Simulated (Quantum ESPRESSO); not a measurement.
# Band structure of LiBr

A single layer of LiBr with a hexagonal cell, flat; a = 4.238 Å in the plane. The plot shows bands taken from a PBE calculation with spin–orbit coupling by Quantum ESPRESSO (a plane-wave cutoff of 1034 eV). Dots are the computed points. Zero is the top of the valence band.

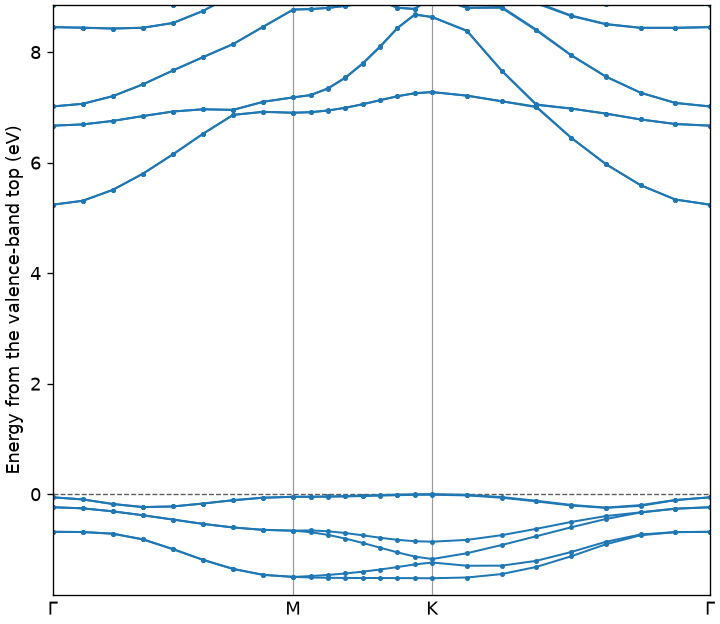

Along this path the valence-band top lies at K and the conduction-band bottom at Γ. That makes an indirect gap of 5.24 eV. Vertical transitions start at 5.30 eV, at Γ. PBE as a rule gives too small a gap, so the measured one is probably larger.

```
point  highest filled (eV)  lowest empty (eV)  difference (eV)
    Γ                −0.06               5.24             5.30
    M                −0.05               6.90             6.95
    K                 0.00               7.27             7.27
```

Wall times in the study that this comes from, which may hold more runs than are used here (Quantum ESPRESSO's pw.x, PBE, spin-orbit, LiBr, 2 atoms, cutoff 76 Ry), all on 4 MPI ranks of Arm Neoverse V1, shared host:

| run | k-mesh | wall time |
| --- | --- | --- |
| SCF | 9×9×1 | 68 s |
| bands at fixed density | – | 71 s |

Each time is that of one step. Some steps read the files of earlier runs, which need not all be listed here.

[This study's Quantum ESPRESSO runs used version 7.5.]
